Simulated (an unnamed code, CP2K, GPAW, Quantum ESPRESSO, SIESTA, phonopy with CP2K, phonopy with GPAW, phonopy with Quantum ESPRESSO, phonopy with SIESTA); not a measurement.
# KSrCl3 (Pm-3m): modes at Γ in several programs

Wanted: relaxed cell and Γ modes of KSrCl3 (Pm-3m), from more than one program.

Program: the unnamed code. Level of theory: DFT PBEsol, scalar-relativistic, plane waves, PAW (first level). Results are calculated unless marked as measured.

The structure was built from a prototype and need not be the compound's stable phase.

### Step 1. The structure

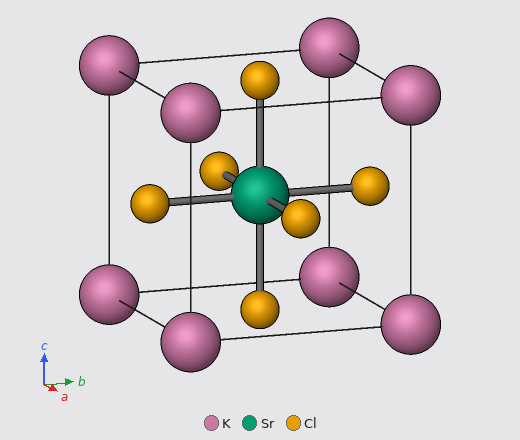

Start, viewed slightly off an axis; potassium pink, strontium teal, chlorine orange. Some periodic images of atoms are drawn too.

### Step 2. A probe with smearing

A cheap run with smearing and empty bands tells whether the crystal has a gap, which sets the smearing width and the k meshes later on.

The input, input.yaml:

```yaml
crystal:
  lattice:
    - [5.8006, 0.0, 0.0]
    - [0.0, 5.8006, 0.0]
    - [0.0, 0.0, 5.8006]
  atoms:
    - { symbol: K, position: [0.0, 0.0, 0.0] }
    - { symbol: Sr, position: [0.5, 0.5, 0.5] }
    - { symbol: Cl, position: [0.5, 0.5, 0.0] }
    - { symbol: Cl, position: [0.5, 0.0, 0.5] }
    - { symbol: Cl, position: [0.0, 0.5, 0.5] }
kpoints:
  mp_grid: { grid: [4, 4, 4] }
hamiltonian:
  xc: pbesol
scf:
  occupations: { method: gaussian, width: 0.1 }
output:
  forces: true
  stress: true
  eigenvalues: true
```

Command:

```sh
$ dft run input.yaml --threads 2 --pin off --max-ram 5120MiB --backend cpu --events-out ev --progress --plain --runs-dir out
```

Numbers of over 12 decimals in the logs are rounded to 6 here.

The program printed:

```text
Engine: dft, aarch64-unknown-linux-gnu
Pseudopotentials: kind: paw
Pseudopotential: K, paw, valence charge 9, recommended cutoff 420 eV (normal), K.paw
Pseudopotential: Sr, paw, valence charge 10, recommended cutoff 420 eV (normal), Sr.paw
Pseudopotential: Cl, paw, valence charge 7, recommended cutoff 420 eV (normal), Cl.paw
Functional definition: PBEsol
  exchange = pbesol_x
  correlation = pbesol_c
Crystal: 5 atoms, lattice volume = 195.173 Å³
Basis set: ecut = 420 eV, 3791 PW (Γ), exchange–correlation on 80×80×80 points (8 copies of the dense FFT grid, shifted against one another)
Bands: 25, of which v1, the nominal top of the filled ones, is band 20 counted from 1 (19 counted from 0)
Symmetry: 48 space group operations
Space group: Pm-3m (ITA 221), of the structure as read, at distance tolerance 5.8e-5 Å
k-points: 10 of 64
Non-local potential: K, projectors of the file, l = 0: 3, l = 1: 2, l = 2: 2
[...]
Σ components = -8201.417420   (vs F -8201.417420, Δ=0.00e0)
--- Forces (eV/Å), atoms counted from 1 ---
  atom   1  K     -0.00000000     0.00000000     0.00000000
  atom   2  Sr     0.00000000     0.00000000    -0.00000000
  atom   3  Cl     0.00000000    -0.00000000    -0.00000000
  atom   4  Cl     0.00000000    -0.00000000     0.00000000
  atom   5  Cl     0.00000000     0.00000000     0.00000000
  max |Σ_I F_I| component: 9.33e-30 eV/Å
--- Stress (GPa, compression-positive) ---
       -1.978464       0.000000       0.000000
        0.000000      -1.978464       0.000000
        0.000000       0.000000      -1.978464
  P = ⅓ Tr σ = -1.9785 GPa (-19.785 kbar)
--- Band table (eV; the first three rows and the last of 10) ---
  k-point 0: bands = [... 16 lower, -0.2673, -0.1455, -0.1455, -0.1455, 4.3578, 6.0448, 6.0448, 6.0448]
  k-point 1: bands = [... 16 lower, -0.3556, -0.3070, -0.1790, -0.1790, 4.8648, 6.1341, 6.4640, 6.4640]
  k-point 2: bands = [... 16 lower, -0.4926, -0.3457, -0.1918, -0.1918, 5.8773, 6.0824, 6.2377, 7.0252]
  k-point 9: bands = [... 16 lower, -1.0573, 0.0898, 0.0898, 0.0898, 6.0108, 7.1607, 7.1607, 7.1607]
[key lines of the parts left out:]
SCF converged after 6 iterations
Free energy (F): -8201.417420 eV
Fermi energy:    2.225644 eV
```

The job ended after 2.6 s (2 threads of Arm Neoverse V1, shared host; peak memory 0.4 GiB).

Numbers from this step:

```yaml
pressure: -1.978 GPa
gap_on_the_k_mesh: 4.268 eV
volume_per_atom: 39.03 Å³
```

A gap of 4.3 eV opens on this mesh, so the crystal is taken as an insulator; the start stands at -2.0 GPa.

### Step 3. Relaxing the cell and atoms

Harmonic phonons need atoms free of forces, and the cell at zero pressure is wanted, so the reference level first brings cell and atoms to rest.

input.yaml, the sections that differ from step 2:

```yaml
scf:
  occupations: { method: gaussian, width: 0.02 }
output:
  forces: true
  stress: true
  eigenvalues: true
  write_density: true
  write_potential: true
  elf: true
  volumetric_format: npy
relax:
  adjacent_minimum: "off"
  f_tol: 0.005
  max_steps: 80
  cell: { stress_tol: 0.05 }
# crystal, kpoints, hamiltonian: as in step 2
```

The program printed:

```text
[...]
Crystal: 5 atoms, lattice volume = 195.173 Å³
Basis set: ecut = 420 eV, 3791 PW (Γ), exchange–correlation on 80×80×80 points (8 copies of the dense FFT grid, shifted against one another)
Bands: 25, of which v1, the nominal top of the filled ones, is band 20 counted from 1 (19 counted from 0)
Symmetry: 48 space group operations
[...]
k-points: 10 of 64
[...]
SCF iter   1: F=—  HF=-8201.421919 eV  |F-HF|=—  |Δ(HF+E_count)|=         —  Δρ=2.56e-3  dr2=1.82e-2  ethr=1.77e-3  ⟨swp⟩=12.5  Hψ=1653  notcnv=0
[...]
SCF iter   6: F=-8201.417420 eV  HF=-8201.417420 eV  |F-HF|=9.78e-9  |Δ(HF+E_count)|=   1.03e-7  Δρ=1.56e-6  dr2=1.25e-8  ethr=2.50e-10  ⟨swp⟩=15.8  Hψ=2074  notcnv=0
SCF 1 converged in 6 iterations: F = -8201.417420 eV  dr2 = 1.25e-8
[...]
relax step   1: F+E_penalty+E_count = -8201.41742006 eV  Δ(F+E_penalty+E_count) = +0.000e0 eV  max|allowed force component| = 2.075e-29 eV/Å  Δτ_max = 0.0000 Å  P = -1.978 GPa  Ω = 195.173 Å³  (6 SCF iters, dr2 threshold 1.00e-7 eV, accepted)
[...]
relax step   2: F+E_penalty+E_count = -8201.51814077 eV  Δ(F+E_penalty+E_count) = -1.007e-1 eV  max|allowed force component| = 2.924e-29 eV/Å  Δτ_max = 0.0000 Å  P = -1.202 GPa  Ω = 185.163 Å³  energy of the carried Pulay correction = +6.114e-5 eV  (6 SCF iters, dr2 threshold 5.00e-7 eV, accepted)
[...]
relax step   4: F+E_penalty+E_count = -8201.56192180 eV  Δ(F+E_penalty+E_count) = -2.731e-3 eV  max|allowed force component| = 8.441e-30 eV/Å  Δτ_max = 0.0000 Å  P = -0.039 GPa  Ω = 174.452 Å³  energy of the carried Pulay correction = +1.302e-4 eV  (5 SCF iters, dr2 threshold 3.06e-7 eV, accepted)
[...]
relax step   5: F+E_penalty+E_count = -8201.56179185 eV  Δ(F+E_penalty+E_count) = +1.300e-4 eV  max|allowed force component| = 3.997e-30 eV/Å  Δτ_max = 0.0000 Å  P = -0.039 GPa  Ω = 174.452 Å³  stress off target by 3.87e-2 GPa  SCF on the basis re-selected at this cell (its energy is not comparable with the rows above)  (6 SCF iters)
basis re-selected at this cell: Δ(F+E_penalty+E_count) = +1.300e-4 eV, ΔP = +0.000 GPa vs the last step (what re-selecting the basis moved, of the pressure what is left beyond the Pulay correction that the steps carried, after the strain that the cell walked since its last selection, with what the two solves' SCF thresholds leave and, on support functions, any second-order correction that the steps lacked; it is no m [...]
SCF converged after 6 iterations
Free energy (F): -8201.561792 eV
[...]
Internal energy: -8201.561792 eV  (E = F + TS)
E sigma→0 (E₀):  -8201.561792 eV
Fermi energy:    3.004263 eV
[...]
--- Stress (GPa, compression-positive) ---
       -0.038669       0.000000      -0.000000
        0.000000      -0.038669      -0.000000
       -0.000000      -0.000000      -0.038669
  P = ⅓ Tr σ = -0.0387 GPa (-0.387 kbar)
--- Band table (eV; the first three rows and the last of 10) ---
  k-point 0: bands = [... 16 lower, 0.3361, 0.5618, 0.5618, 0.5618, 5.2329, 6.7425, 6.7425, 6.7425, ... 1 higher]
  k-point 1: bands = [... 16 lower, 0.2306, 0.2825, 0.5151, 0.5151, 5.7932, 6.8491, 7.2572, 7.2572, ... 1 higher]
  k-point 2: bands = [... 16 lower, 0.0535, 0.2307, 0.4914, 0.4914, 6.8838, 6.9755, 7.1166, 7.9763, ... 1 higher]
  k-point 9: bands = [... 16 lower, -0.5963, 0.7756, 0.7756, 0.7756, 6.8452, 8.0321, 8.0321, 8.0321, ... 1 higher]
--- Relaxed structure (4 steps of the walk, 4 accepted, 1 SCFs on fresh bases) ---
  F+E_penalty+E_count = -8201.56179185 eV   max|allowed force component| = 3.997e-30 eV/Å   (the final SCF, on the basis selected at the relaxed cell)
  cell:  # Å, volume = 174.4520 Å³
    - [5.587600, 0, 0]
    - [0, 5.587600, 0.0]
    - [0, 0.0, 5.587600]
  atoms:
    - { symbol: K, position: [0, 0, 0] }
    - { symbol: Sr, position: [0.5, 0.5, 0.5] }
    - { symbol: Cl, position: [0.5, 0.5, 0] }
    - { symbol: Cl, position: [0.5, 0, 0.5] }
    - { symbol: Cl, position: [0, 0.5, 0.5] }
```

The job ended after 12 s (2 threads; peak memory 0.43 GiB).

Step by step:

```
step  energy less that of the first step (eV)  largest force component (eV/Å)  pressure (GPa)  volume (Å³)
   1                                   0.0000                          0.0000           -1.98       195.17
   2                                  -0.1007                          0.0000           -1.20       185.16
   3                                  -0.1418                          0.0000            0.35       171.56
   4                                  -0.1445                          0.0000           -0.04       174.45
  5*                                  -0.1444                          0.0000           -0.04       174.45
```

Relaxation steps marked * repeat the geometry before them on a plane-wave basis chosen anew for their cell, so energy and pressure can jump there.

Forces are held to the 48 operations that the run works with; a distortion that breaks them can't arise in this run.

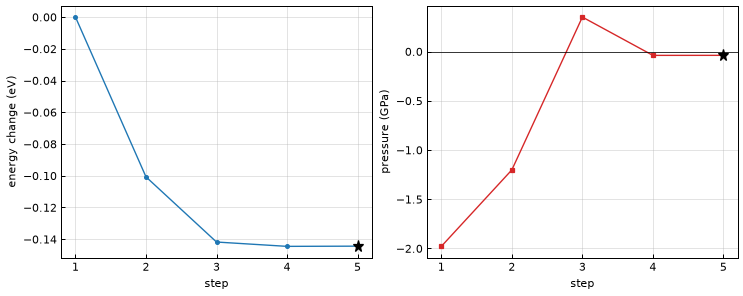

Energy and pressure along the relaxation. Stars mark steps on a basis chosen anew.

| conventional cell, symmetrised | before | after | change |
| --- | --- | --- | --- |
| a (Å) | 5.801 | 5.588 | -3.7 % |
| b (Å) | 5.801 | 5.588 | -3.7 % |
| c (Å) | 5.801 | 5.588 | -3.7 % |
| volume (Å³/atom) | 39.03 | 34.89 | -10.6 % |

The relaxed structure:

```xyz
5
Lattice="5.5876 0.0000 0.0000 0.0000 5.5876 0.0000 0.0000 0.0000 5.5876" Properties=species:S:1:pos:R:3 pbc="T T T"
K     0.0000    0.0000    0.0000
Sr    2.7938    2.7938    2.7938
Cl    2.7938    2.7938    0.0000
Cl    2.7938    0.0000    2.7938
Cl    0.0000    2.7938    2.7938
```

Numbers from this step:

```yaml
pressure: -0.03867 GPa
gap_on_the_k_mesh: 4.457 eV
volume_per_atom: 34.89 Å³
```

### Step 4. Relaxing the cell and atoms

The search is taken up again from its last cell.

input.yaml, the sections that differ from step 3:

```yaml
crystal:
  lattice:
    - [5.5876001664, 0.0, 0.0]
    - [0.0, 5.5876001664, 0.0]
    - [0.0, 0.0, 5.5876001664]
  atoms:
    - { symbol: K, position: [0.0, 0.0, 0.0] }
    - { symbol: Sr, position: [0.5, 0.5, 0.5] }
    - { symbol: Cl, position: [0.5, 0.5, 0.0] }
    - { symbol: Cl, position: [0.5, 0.0, 0.5] }
    - { symbol: Cl, position: [0.0, 0.5, 0.5] }
output:
  forces: true
  stress: true
  eigenvalues: true
# kpoints, hamiltonian, scf, relax: as in step 3
```

The program printed:

```text
[...]
Crystal: 5 atoms, lattice volume = 174.452 Å³
Basis set: ecut = 420 eV, 3407 PW (Γ), exchange–correlation on 80×80×80 points (8 copies of the dense FFT grid, shifted against one another)
Bands: 25, of which v1, the nominal top of the filled ones, is band 20 counted from 1 (19 counted from 0)
Symmetry: 48 space group operations
[...]
k-points: 10 of 64
[...]
SCF iter   1: F=—  HF=-8201.566605 eV  |F-HF|=—  |Δ(HF+E_count)|=         —  Δρ=2.88e-3  dr2=2.06e-2  ethr=1.77e-3  ⟨swp⟩=12.3  Hψ=1599  notcnv=0
[...]
SCF iter   6: F=-8201.561792 eV  HF=-8201.561792 eV  |F-HF|=3.17e-9  |Δ(HF+E_count)|=   8.84e-8  Δρ=1.13e-6  dr2=1.87e-9  ethr=1.17e-10  ⟨swp⟩=9.7  Hψ=1407  notcnv=0
SCF 1 converged in 6 iterations: F = -8201.561792 eV  dr2 = 1.87e-9
[...]
relax step   1: F+E_penalty+E_count = -8201.56179185 eV  Δ(F+E_penalty+E_count) = +0.000e0 eV  max|allowed force component| = 1.157e-29 eV/Å  Δτ_max = 0.0000 Å  P = -0.039 GPa  Ω = 174.452 Å³  (6 SCF iters, dr2 threshold 1.00e-7 eV, accepted)
[...]
eigensolver tolerance schedule: the retry pair's looser diagonalisation over-reported the residual by 8273.66 of it (diagonalisation noise at 0.26 of the residual, at the tolerance the schedule requests for it); recorded, not acted on — ethr = c·dr2/N_el stays at c = 1.0e-1
[...]
SCF 2 converged in 4 iterations: F = -8201.561792 eV  dr2 = 1.61e-11
relax step   2: F+E_penalty+E_count = -8201.56179185 eV  Δ(F+E_penalty+E_count) = -5.475e-10 eV  max|allowed force component| = 2.392e-29 eV/Å  Δτ_max = 0.0000 Å  P = -0.039 GPa  Ω = 174.452 Å³  stress off target by 3.87e-2 GPa  SCF on the basis re-selected at this cell (its energy is not comparable with the rows above)  (4 SCF iters)
basis re-selected at this cell: Δ(F+E_penalty+E_count) = -5.475e-10 eV, ΔP = -0.000 GPa vs the last step (what re-selecting the basis moved, of the pressure what is left beyond the Pulay correction that the steps carried, after the strain that the cell walked since its last selection, with what the two solves' SCF thresholds leave and, on support functions, any second-order correction that the steps lacked; it is no  [...]
SCF converged after 4 iterations
Free energy (F): -8201.561792 eV
[...]
Internal energy: -8201.561792 eV  (E = F + TS)
E sigma→0 (E₀):  -8201.561792 eV
Fermi energy:    3.004265 eV
[...]
--- Stress (GPa, compression-positive) ---
       -0.038669       0.000000       0.000000
        0.000000      -0.038669       0.000000
        0.000000      -0.000000      -0.038669
  P = ⅓ Tr σ = -0.0387 GPa (-0.387 kbar)
--- Band table (eV; the first three rows and the last of 10) ---
  k-point 0: bands = [... 16 lower, 0.3361, 0.5618, 0.5618, 0.5618, 5.2329, 6.7425, 6.7425, 6.7425, ... 1 higher]
  k-point 1: bands = [... 16 lower, 0.2306, 0.2825, 0.5151, 0.5151, 5.7932, 6.8491, 7.2572, 7.2572, ... 1 higher]
  k-point 2: bands = [... 16 lower, 0.0535, 0.2307, 0.4914, 0.4914, 6.8838, 6.9755, 7.1166, 7.9763, ... 1 higher]
  k-point 9: bands = [... 16 lower, -0.5963, 0.7756, 0.7756, 0.7756, 6.8452, 8.0321, 8.0321, 8.0321, ... 1 higher]
--- Relaxed structure (1 steps of the walk, 1 accepted, 1 SCFs on fresh bases) ---
[...]
cell:  # Å, volume = 174.4520 Å³
    - [5.5876001664, 0.0, 0.0]
    - [0.0, 5.5876001664, 0.0]
    - [0.0, 0.0, 5.5876001664]
  atoms:
    - { symbol: K, position: [0.0, 0.0, 0.0] }
    - { symbol: Sr, position: [0.5, 0.5, 0.5] }
    - { symbol: Cl, position: [0.5, 0.5, 0.0] }
    - { symbol: Cl, position: [0.5, 0.0, 0.5] }
    - { symbol: Cl, position: [0.0, 0.5, 0.5] }
```

Run time: 4 s. Hardware: 2 threads; peak memory 0.41 GiB; 7.5 s of CPU time.

Little changed from the start: no atom moved by 0.005 Å and no cell edge by 0.1 %.

### Step 5. Tight relaxation

Linear response wants forces and stress near zero, so the relaxation is tightened. Mesh or smearing change with it, which can move the cell a little.

Changes to input.yaml since step 4:

```diff
@@ -16,3 +16,3 @@
 scf:
-  occupations: { method: gaussian, width: 0.02 }
+  occupations: { method: fixed }
 output:
@@ -23,4 +23,4 @@
   adjacent_minimum: "off"
-  f_tol: 0.005
-  max_steps: 80
-  cell: { stress_tol: 0.05 }
+  f_tol: 0.001
+  max_steps: 60
+  cell: { stress_tol: 0.01 }
```

The program printed:

```text
[...]
Crystal: 5 atoms, lattice volume = 174.452 Å³
Basis set: ecut = 420 eV, 3407 PW (Γ), exchange–correlation on 80×80×80 points (8 copies of the dense FFT grid, shifted against one another)
Bands: 25, of which v1, the nominal top of the filled ones, is band 20 counted from 1 (19 counted from 0)
Symmetry: 48 space group operations
[...]
k-points: 10 of 64
[...]
SCF iter   1: F=—  HF=-8201.567111 eV  |F-HF|=—  |Δ(HF+E_count)|=         —  Δρ=2.88e-3  dr2=2.09e-2  ethr=1.77e-3  ⟨swp⟩=5.9  Hψ=1224  notcnv=0  defer=20
[...]
SCF iter   6: F=-8201.561792 eV  HF=-8201.561792 eV  |F-HF|=6.58e-9  |Δ(HF+E_count)|=   9.88e-8  Δρ=1.44e-6  dr2=2.87e-9  ethr=1.48e-10  ⟨swp⟩=12.7  Hψ=1743  notcnv=0
SCF 1 converged in 6 iterations: F = -8201.561792 eV  dr2 = 2.87e-9
[...]
relax step   1: F+E_penalty+E_count = -8201.56179185 eV  Δ(F+E_penalty+E_count) = +0.000e0 eV  max|allowed force component| = 1.131e-29 eV/Å  Δτ_max = 0.0000 Å  P = -0.039 GPa  Ω = 174.452 Å³  (6 SCF iters, dr2 threshold 1.00e-7 eV, accepted)
[...]
relax step   2: F+E_penalty+E_count = -8201.56182290 eV  Δ(F+E_penalty+E_count) = -3.105e-5 eV  max|allowed force component| = 1.906e-30 eV/Å  Δτ_max = 0.0000 Å  P = -0.017 GPa  Ω = 174.281 Å³  energy of the carried Pulay correction = +1.493e-6 eV  (5 SCF iters, dr2 threshold 3.74e-9 eV, accepted)
[...]
relax step   4: F+E_penalty+E_count = -8201.56182657 eV  Δ(F+E_penalty+E_count) = +4.092e-6 eV  max|allowed force component| = 6.206e-30 eV/Å  Δτ_max = 0.0000 Å  P = +0.000 GPa  Ω = 174.152 Å³  stress off target by 4.92e-5 GPa  SCF on the basis re-selected at this cell (its energy is not comparable with the rows above)  (5 SCF iters)
[...]
SCF converged after 5 iterations
Free energy (F): -8201.561827 eV
[...]
Internal energy: -8201.561827 eV  (E = F + TS)
E sigma→0 (E₀):  -8201.561827 eV
Fermi energy:    0.786884 eV
[...]
--- Stress (GPa, compression-positive) ---
        0.000049       0.000000       0.000000
        0.000000       0.000049       0.000000
        0.000000       0.000000       0.000049
  P = ⅓ Tr σ = 0.0000 GPa (0.000 kbar)
--- Band table (eV; the first three rows and the last of 10) ---
  k-point 0: bands = [... 16 lower, 0.3460, 0.5737, 0.5737, 0.5737, 5.2471, 6.7535, 6.7535, 6.7535, ... 1 higher]
  k-point 1: bands = [... 16 lower, 0.2402, 0.2922, 0.5269, 0.5269, 5.8082, 6.8604, 7.2698, 7.2698, ... 1 higher]
  k-point 2: bands = [... 16 lower, 0.0625, 0.2402, 0.5030, 0.5030, 6.9002, 6.9871, 7.1330, 7.9915, ... 1 higher]
  k-point 9: bands = [... 16 lower, -0.5876, 0.7869, 0.7869, 0.7869, 6.8585, 8.0460, 8.0460, 8.0460, ... 1 higher]
--- Relaxed structure (3 steps of the walk, 3 accepted, 1 SCFs on fresh bases) ---
[...]
cell:  # Å, volume = 174.1521 Å³
    - [5.584397, 0, 0]
    - [0, 5.584397, 0.0]
    - [0, 0.0, 5.584397]
  atoms:
    - { symbol: K, position: [0, 0, 0] }
    - { symbol: Sr, position: [0.5, 0.5, 0.5] }
    - { symbol: Cl, position: [0.5, 0.5, 0] }
    - { symbol: Cl, position: [0.5, 0, 0.5] }
    - { symbol: Cl, position: [0, 0.5, 0.5] }
```

Wall time 6.6 s (2 threads); peak memory 0.41 GiB.

Little changed from the start: no atom moved by 0.005 Å and no cell edge by 0.1 %.

Worked out from the results:

- pressure: 4.92e-5 GPa
- gap on the k-mesh: 4.460 eV
- volume per atom: 34.83 Å³

The pressure is down to 4.9e-5 GPa, small enough for phonons.

(Part 1 of 4 ends here.)

[Host names and launcher messages were left out of these logs when they were recorded.]

[Logs are printed without paths, hosts, clocks, repeated set-up lines and the standing remarks that a program may print on its own settings, such as how far it seeks lower states.]

[Hosts, paths, dates, database ids (printed as entryN), source tags and the programs' standing remarks are cut or masked in the printed files.]

[This study's Quantum ESPRESSO runs used version 7.5.]
